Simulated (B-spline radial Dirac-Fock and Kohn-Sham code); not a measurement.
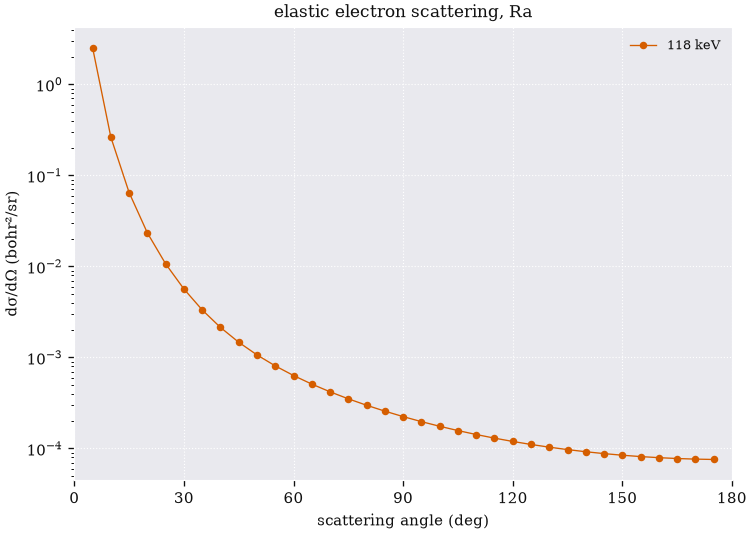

Differential cross section for elastic electron scattering against angle at 118 keV, computed at the marked angles. It refers to atomic Ra. Computed with a B-spline radial code: Dirac partial waves in the static Dirac–Fock field with Furness–McCarthy exchange, no polarisation or absorption.

Q: What does this calculation give for the integrated and first transport cross sections at 118 keV, and for the share scattered backwards?

A: 0.987 and 0.00488 bohr²; 0.082 % goes into the backward hemisphere.

Q: Where are the minima at 118 keV?

A: There is no marked minimum on this grid.
